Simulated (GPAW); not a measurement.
# Run report: C$_{2}$H$_{6}$B, property calculation

System: C$_{2}$H$_{6}$B, multiplicity 2, SMILES [CH2]BC.
Method: PBE/real-space grid, UKS, scalar-relativistic datasets (GPAW 26.7.0).

The geometry comes from this level: PBE0-D4/def2-TZVP.

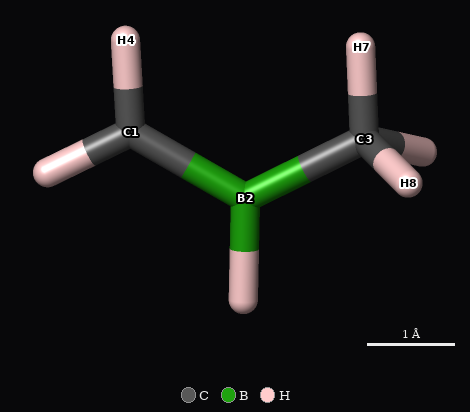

Fig. 1: The structure as given in the input (stick view, seen at a tilt; atoms are numbered from 1 in the order of the input).

## Input file (C2H6B.py)
```python
import numpy as np
from ase.io.zmatrix import parse_zmatrix
from ase.units import Debye
from gpaw import GPAW

zmat = """
C
B 1 r2
C 2 r3 1 a3
H 1 r4 2 a4 3 d4
H 1 r5 4 a5 2 d5
H 2 r6 1 a6 5 d6
H 3 r7 2 a7 6 d7
H 3 r8 7 a8 2 d8
H 3 r9 7 a9 8 d9
"""
values = dict(r2=1.530916, r3=1.561022, a3=122.90002, r4=1.088453, a4=122.74745, d4=0.27754, r5=1.086906, a5=113.94162, d5=-179.96992, r6=1.202388, a6=118.26793, d6=0.17598, r7=1.092187, a7=115.24797, d7=179.71913, r8=1.097404, a8=108.37434, d8=-123.45392, r9=1.097202, a9=108.45289, d9=-112.79153)
mol = parse_zmatrix(zmat, defs=values)
mol.center(vacuum=4.5)
mol.set_initial_magnetic_moments([0.333333, 0.333333, 0.333333, 0.0, 0.0, 0.0, 0.0, 0.0, 0.0])

calc = GPAW(mode='fd',
            h=0.18,
            xc='PBE',
            occupations={'name': 'fermi-dirac', 'width': 0.0, 'fixmagmom': True},
            maxiter=150,
            symmetry='off',
            txt='-')
mol.calc = calc

energy = mol.get_potential_energy()
print(f'Energy = {energy:.5f} eV')
forces = mol.get_forces()
print('Forces (eV/Ang)')
for symbol, f in zip(mol.symbols, forces):
    print(f'{symbol:2} {f[0]:9.4f} {f[1]:9.4f} {f[2]:9.4f}')
dipole = mol.get_dipole_moment() / Debye
print(f'Dipole: {np.linalg.norm(dipole):.3f} D')
print('Moments:', mol.get_magnetic_moments().round(3))
```

Run as:
```bash
OMP_NUM_THREADS=1 python C2H6B.py
```

## Output
```
__  _  _
 | _ |_)|_||  |
 |__||  | ||/\| - 26.7.0

units:  Angstrom and eV
cores:  1
OpenMP: False

Versions:
  Python: 3.12.14
  ASE:    3.29.0
  Numpy:  2.5.5
  Scipy:  1.18.1
  Libxc:  7.0.0

        _gpaw.cpython-312-x86_64-linux-gnu.so

Input parameters:
  mode=FD(),
  h=0.18,
  maxiter=150,
  occupations=Occupations(name='fermi-dirac', width=0.0, fixmagmom=True),
  symmetry=Symmetry(point_group=False, time_reversal=False),
  xc=XC(name='PBE')

Diagonalizing LCAO Hamiltonian
Converting LCAO to fd mode
         .------------------------------.
        /|                              |
       / |                              |
      /  |                              |
     /   |                              |
    /    |                              |
   /     |                              |
  /      |                              |
 *       |                              |
 |       |             H H              |
 |       |      H       C               |
 |       |     H C   B   H              |
 |       |            H                 |
 |       .------------------------------.
 |      /                              /
 |     /                              /
 |    /                              /
 |   /                              /
 |  /                              /
 | /                              /
 |/                              /
 *------------------------------*

Atoms  # Å, Bohr magnetons
|   | symbol |        x |        y |        z |    initial magnetic moments |
|---|--------|----------|----------|----------|-----------------------------|
| 0 |      C | 5.096909 | 5.558994 | 5.361897 | ( 0.0000,  0.0000,  0.3333) |
| 1 |      B | 6.627825 | 5.558994 | 5.361897 | ( 0.0000,  0.0000,  0.3333) |
| 2 |      C | 7.475733 | 6.869658 | 5.361897 | ( 0.0000,  0.0000,  0.3333) |
| 3 |      H | 4.508125 | 6.474440 | 5.357463 | ( 0.0000,  0.0000,  0.0000) |
| 4 |      H | 4.500000 | 4.650672 | 5.365776 | ( 0.0000,  0.0000,  0.0000) |
| 5 |      H | 7.197271 | 4.500000 | 5.363166 | ( 0.0000,  0.0000,  0.0000) |
| 6 |      H | 6.899372 | 7.797367 | 5.355865 | ( 0.0000,  0.0000,  0.0000) |
| 7 |      H | 8.141489 | 6.881688 | 6.234204 | ( 0.0000,  0.0000,  0.0000) |
| 8 |      H | 8.154653 | 6.876984 | 4.500000 | ( 0.0000,  0.0000,  0.0000) |

Unit cell  # Å
| periodic |         x |         y |         z |   lengths |    angles |
|----------|-----------|-----------|-----------|-----------|-----------|
|       no | 12.654653 |  0.000000 |  0.000000 | 12.654653 | 90.000000 |
|       no |  0.000000 | 12.297367 |  0.000000 | 12.297367 | 90.000000 |
|       no |  0.000000 |  0.000000 | 10.734204 | 10.734204 | 90.000000 |

Number of symmetries: 1
Symmetry operations  # r_c * U_cc + t_c -> r_c
|   | kind |            matrix            |
|---|------|------------------------------|
| 0 |  E   |  1, 0, 0,  0, 1, 0,  0, 0, 1 |

BZ-sampling:
  Number of BZ points: 1
  Number of IBZ points: 1

  Monkhorst-Pack size: [1, 1, 1]
  Monkhorst-Pack shift: [0, 0, 0]

K-points  # in reciprocal-cell coordinates
|   |                                coordinates |     weight |
|---|--------------------------------------------|------------|
| 0 | (  0.00000000,   0.00000000,   0.00000000) | 1.00000000 |

Uniform wave function grid shape: (np.int64(71), np.int64(67), np.int64(59))
Spin-components: 2 (collinear spins)
Bands:           15
Projectors:      33
Spin-degeneracy: 1
Datatype:        float64

  Storage: CPU
  Wave functions: 67_359_120 bytes (67_359_120 per core)

Parallelization:
  kpt:    1
  domain: 1
  band:   1

Density:
  Valence electrons: 17.0
  Components: 2
  Grid points: [72 68 60]
  Charge: 0.0  # |e|

Potential:
  Grid points: [72 68 60]

species:
  C:
    name:    Carbon
    Z:       6.0
    valence: 4
    core:    2
    charge:  0.0  # [|e|]
    file:    C.PBE.gz
    compensation charges:
      type: gauss
      rc: 0.20  # [Å]
      lmax: 2
    cutoffs:
      filter: 1.14  # [Å]
      core: 1.14  # [Å]
    projectors
    | kind |    occ | energy [eV] | rcut [Å] |
    |------|--------|-------------|----------|
    |   2s |  2.000 |     -13.751 |    0.635 |
    |   2p |  2.000 |      -5.284 |    0.635 |
    |    s |        |      13.461 |    0.635 |
    |    p |        |      21.927 |    0.635 |
    |    d |        |       0.000 |    0.635 |

    Using partial waves for C as LCAO basis

  B:
    name:    Boron
    Z:       5.0
    valence: 3
    core:    2
    charge:  0.0  # [|e|]
    file:    B.PBE.gz
    compensation charges:
      type: gauss
      rc: 0.20  # [Å]
      lmax: 2
    cutoffs:
      filter: 1.14  # [Å]
      core: 1.38  # [Å]
    projectors
    | kind |    occ | energy [eV] | rcut [Å] |
    |------|--------|-------------|----------|
    |   2s |  2.000 |      -9.443 |    0.635 |
    |   2p |  1.000 |      -3.606 |    0.635 |
    |    s |        |      17.768 |    0.635 |
    |    p |        |      23.605 |    0.635 |
    |    d |        |       0.000 |    0.635 |

    Using partial waves for B as LCAO basis

  H:
    name:    Hydrogen
    Z:       1.0
    valence: 1
    core:    0
    charge:  0.0  # [|e|]
    file:    H.PBE.gz
    compensation charges:
      type: gauss
      rc: 0.15  # [Å]
      lmax: 2
    cutoffs:
      filter: 0.85  # [Å]
      core: 0.53  # [Å]
    projectors
    | kind |    occ | energy [eV] | rcut [Å] |
    |------|--------|-------------|----------|
    |   1s |  1.000 |      -6.494 |    0.476 |
    |    s |        |      20.717 |    0.476 |
    |    p |        |       0.000 |    0.476 |

    Using partial waves for H as LCAO basis

Reference energy: -2799.686772  # eV

eigensolver:
  PPCG
  Converge bands: occupied
  niter=2

density mixing:
  MSR1-Mixer
  Pratt-step length: 0.05
  Maximum mixing coefficient: 0.75
  Old densities: 10
  SVD Regularization: 0.005
  Good broyden scale: 1.0
  Trust region scale: 1.0
  Backstep threshold: 4.0
  History deletion threshold: 6.0
  Fourier metric: weight=20.0, sigma=0.015

occupation numbers:
  Fixed magnetic moment: 1.000
  # Zero width

FastPoissonSolver using
    Stencil: 6*3+1=19 point O(h^6) finite-difference Laplacian
    FFT axes: []
    FST axes: [np.int64(2), np.int64(1), np.int64(0)]

xc functional:
  name: PBE with 2 nearest neighbor stencil
interpolation: tri-quintic # 5. degree polynomial

Initialization done in: 6.871 s

convergence criteria:
- Maximum [total energy] change in last 3 cyles: 0.0005 eV / valence electron
- Maximum integral of absolute [dens]ity change: 0.0001 electrons / valence electron
- Maximum integral of absolute [eigenst]ate change: 4e-08 eV^2 / valence electron
maximum number of iterations: 150

SCF iterations
|iter     |     time |      energy | eigst |  dens |  magmom |
|---------|----------|-------------|-------|-------|---------|
|iter:   1| 00:00:11 |  -49.730063 | +1.33 |       |  +0.9941|
|iter:   2| 00:00:18 |  -48.944036 | +0.14 | -0.42 |  +0.9944|
|iter:   3| 00:00:23 |  -44.768852 | +0.69 | -0.45 |  +0.9985|
|iter:   4| 00:00:30 |  -44.730146 | -0.02 | -1.11 |  +0.9992|
|iter:   5| 00:00:37 |  -44.742902 | -0.93 | -1.42 |  +0.9999|
|iter:   6| 00:00:43 |  -44.744195 | -1.83 | -2.01 |  +0.9999|
|iter:   7| 00:00:49 |  -44.745168c| -2.51 | -2.23 |  +1.0000|
|iter:   8| 00:00:55 |  -44.745209c| -2.88 | -2.70 |  +1.0000|
|iter:   9| 00:01:01 |  -44.745220c| -3.85 | -3.05 |  +1.0000|
|iter:  10| 00:01:07 |  -44.745223c| -4.39 | -3.64 |  +1.0000|
|iter:  11| 00:01:14 |  -44.745224c| -5.13 | -3.86 |  +1.0000|
|iter:  12| 00:01:20 |  -44.745224c| -5.72 | -4.34c|  +1.0000|
|iter:  13| 00:01:26 |  -44.745224c| -6.38 | -4.69c|  +1.0000|
|iter:  14| 00:01:33 |  -44.745224c| -6.84 | -5.08c|  +1.0000|
|iter:  15| 00:01:39 |  -44.745224c| -7.63c| -5.62c|  +1.0000|

Converged in 15 steps
SCF loop duration: 92.161 s (6.144 s/step)
Energy contributions relative to reference atoms: (reference = -2799.686772)

Energy contributions:
  Kinetic:          44.229806
  Coulomb:         -48.610545
  Zero:              0.157845
  External:          0.000000
  Xc:              -40.522330
  Entropy:           0.000000
  Spinorbit:         0.000000
  ----------------------------
  Free energy:     -44.745224
  Extrapolated:    -44.745224

dipole moment: (-0.144063, 0.088233, 0.000377)  # |e|*Ang

Total magnetic moment: (0.000000, 0.000000, 0.999999)

Local magnetic moments
|        x |        y |         z |
|----------|----------|-----------|
| 0.000000 | 0.000000 |  0.244806 |  # C    0
| 0.000000 | 0.000000 |  0.027423 |  # B    1
| 0.000000 | 0.000000 |  0.000893 |  # C    2
| 0.000000 | 0.000000 | -0.006264 |  # H    3
| 0.000000 | 0.000000 | -0.006345 |  # H    4
| 0.000000 | 0.000000 | -0.001956 |  # H    5
| 0.000000 | 0.000000 | -0.000213 |  # H    6
| 0.000000 | 0.000000 |  0.005504 |  # H    7
| 0.000000 | 0.000000 |  0.005430 |  # H    8

Fermi levels: -6.409, -4.561
Eigenvalues  # (at kpt = [0.000, 0.000, 0.000])
| band index |      eig [eV] | occ [0-1] |      eig [eV] | occ [0-1] |
|------------|---------------|-----------|---------------|-----------|
|          0 |       -17.526 |     1.000 |       -17.230 |     1.000 |
|          1 |       -16.660 |     1.000 |       -16.105 |     1.000 |
|          2 |       -11.445 |     1.000 |       -11.219 |     1.000 |
|          3 |       -10.658 |     1.000 |       -10.472 |     1.000 |
|          4 |        -9.688 |     1.000 |        -9.609 |     1.000 |
|          5 |        -9.604 |     1.000 |        -9.518 |     1.000 |
|          6 |        -7.999 |     1.000 |        -7.814 |     1.000 |
|          7 |        -7.369 |     1.000 |        -7.331 |     1.000 |
|          8 |        -6.409 |     1.000 |        -4.561 |     0.000 |
|          9 |        -0.897 |     0.000 |        -0.160 |     0.000 |
|         10 |        -0.283 |     0.000 |        -0.062 |     0.000 |
|         11 |         0.285 |     0.000 |         0.375 |     0.000 |
|         12 |         0.485 |     0.000 |         0.537 |     0.000 |
|         13 |         0.891 |     0.000 |         1.009 |     0.000 |
|         14 |         1.364 |     0.000 |         1.455 |     0.000 |

Gap: 0.922 eV
Transition (v -> c):
  (s=1, k=0, n=7, [0.00, 0.00, 0.00]) -> (s=0, k=0, n=8, [0.00, 0.00, 0.00])
No difference between direct/indirect transitions
vacuum-level: 0.000  # V
Energy = -44.74522 eV

Forces  # eV/Ang
|        x |        y |        z |
|----------|----------|----------|
|  0.11250 | -0.02719 | -0.01606 |  # C    0
|  0.05502 |  0.01668 | -0.01221 |  # B    1
| -0.17532 | -0.10823 |  0.01559 |  # C    2
| -0.14217 |  0.20424 |  0.00193 |  # H    3
| -0.13728 | -0.19145 |  0.00055 |  # H    4
|  0.05582 | -0.11442 | -0.00083 |  # H    5
| -0.10831 |  0.19559 | -0.00079 |  # H    6
|  0.16165 |  0.00829 |  0.16197 |  # H    7
|  0.16115 |  0.00942 | -0.16541 |  # H    8

Force computation time: 0.145  # s
Forces (eV/Ang)
C     0.1125   -0.0272   -0.0161
B     0.0550    0.0167   -0.0122
C    -0.1753   -0.1082    0.0156
H    -0.1422    0.2042    0.0019
H    -0.1373   -0.1914    0.0006
H     0.0558   -0.1144   -0.0008
H    -0.1083    0.1956   -0.0008
H     0.1617    0.0083    0.1620
H     0.1611    0.0094   -0.1654
Dipole: 0.811 D
Moments: [ 0.245  0.027  0.001 -0.006 -0.006 -0.002 -0.     0.006  0.005]
```

## Results in brief

```tsv
quantity	value
outcome	converged
energy relative to the program's reference atoms	−44.7452 eV
largest force	0.249 eV/Å
dipole moment	0.81 D
hardware	1 thread of Intel Xeon @ 2.50GHz (Skylake/Cascade Lake), 12 GiB of memory available, shared host
wall time	1.7 min
peak memory	0.97 GiB
```
